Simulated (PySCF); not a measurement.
# Run report: CH₅FSSi, NMR shielding calculation

The run: NMR shielding calculation of CH₅FSSi. Method and program: GIAO HF/6-311+G(2d,p) NMR shielding, non-relativistic, gas phase (PySCF 2.14.0).

The run did not end well. The geometry comes from this level: GFN2-xTB.

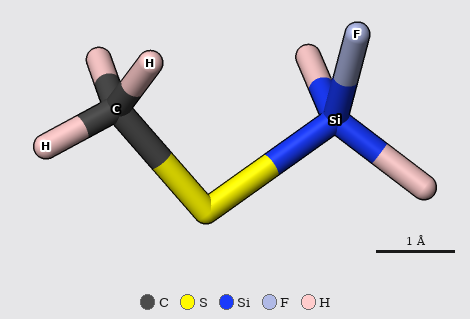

The structure as given in the input (stick view, seen at a tilt).

### What the run reported

```json
{"quantity": "outcome", "value": "not converged"}
{"quantity": "total energy", "value": "−539.900299 hartree"}
{"quantity": "HOMO", "value": "−80.34 eV"}
{"quantity": "LUMO", "value": "−78.07 eV"}
{"quantity": "dipole moment", "value": "265.38 D"}
{"quantity": "hardware", "value": "1 CPU thread, shared host"}
{"quantity": "wall time", "value": "7.1 s"}
{"quantity": "peak memory", "value": "0.42 GiB"}
```

### What went wrong

Some settings of this run were drawn to be unusual or wrong. The run did not converge. At least one of its steps failed, so the values that rest on that step are not results.

### Input file
```
{"job": {"kind": "nmr", "xc": "HF", "basis": "6-311+G(2d,p)", "pop": false, "scf": {"guess": "random", "diis": false, "max_cycle": 83}}, "charge": 0, "multiplicity": 1}
C      1.513656    -0.032346     0.143634
S      0.291420    -1.141936    -0.634632
Si    -1.505092    -0.098037    -0.149541
F     -1.295503     1.451383    -0.533089
H      2.490220    -0.465858    -0.041819
H      1.450134     0.951329    -0.310146
H      1.330060     0.025417     1.211784
H     -1.714325    -0.061498     1.285237
H     -2.547008    -0.622460    -0.996608
```

The first line tells a small driver script what to run in PySCF; the rest is the geometry in Å.

Launch command:
```bash
OMP_NUM_THREADS=1 python <driver script> task.json out
```

### What the program printed
```
start from random orthonormal orbitals
final grid: 73344 points
cycle   1  E = -705.9032391597  dE = -6.103e+02  |g| = 3.902e+01  |ddm| = 1.130e+03
cycle   2  E = -569.9521291705  dE =  1.360e+02  |g| = 1.807e+01  |ddm| = 2.119e+02
cycle   3  E = -675.3340825415  dE = -1.054e+02  |g| = 3.547e+01  |ddm| = 2.115e+02
cycle   4  E = -516.5711100985  dE =  1.588e+02  |g| = 2.620e+01  |ddm| = 6.369e+01
cycle   5  E = -655.1142917862  dE = -1.385e+02  |g| = 3.721e+01  |ddm| = 6.735e+01
cycle   6  E = -568.3016947950  dE =  8.681e+01  |g| = 2.414e+01  |ddm| = 3.508e+01
cycle   7  E = -642.1523558594  dE = -7.385e+01  |g| = 3.781e+01  |ddm| = 3.787e+01
cycle   8  E = -550.7103931474  dE =  9.144e+01  |g| = 2.421e+01  |ddm| = 4.549e+01
cycle   9  E = -566.6769746772  dE = -1.597e+01  |g| = 3.831e+01  |ddm| = 4.799e+01
cycle  10  E = -531.3419529118  dE =  3.534e+01  |g| = 2.675e+01  |ddm| = 4.745e+01
[... 63 cycles left out ...]
cycle  74  E = -523.0468565695  dE =  1.685e+01  |g| = 3.264e+01  |ddm| = 3.989e+01
cycle  75  E = -539.9002985688  dE = -1.685e+01  |g| = 3.634e+01  |ddm| = 3.989e+01
cycle  76  E = -523.0468565695  dE =  1.685e+01  |g| = 3.264e+01  |ddm| = 3.989e+01
cycle  77  E = -539.9002985688  dE = -1.685e+01  |g| = 3.634e+01  |ddm| = 3.989e+01
cycle  78  E = -523.0468565695  dE =  1.685e+01  |g| = 3.264e+01  |ddm| = 3.989e+01
cycle  79  E = -539.9002985688  dE = -1.685e+01  |g| = 3.634e+01  |ddm| = 3.989e+01
cycle  80  E = -523.0468565695  dE =  1.685e+01  |g| = 3.264e+01  |ddm| = 3.989e+01
cycle  81  E = -539.9002985688  dE = -1.685e+01  |g| = 3.634e+01  |ddm| = 3.989e+01
cycle  82  E = -523.0468565695  dE =  1.685e+01  |g| = 3.264e+01  |ddm| = 3.989e+01
cycle  83  E = -539.9002985688  dE = -1.685e+01  |g| = 3.634e+01  |ddm| = 3.989e+01
SCF not converged, last energy = -539.9002985688
```

Hardware used: one thread of Arm Neoverse V2. The machine was shared with other jobs.
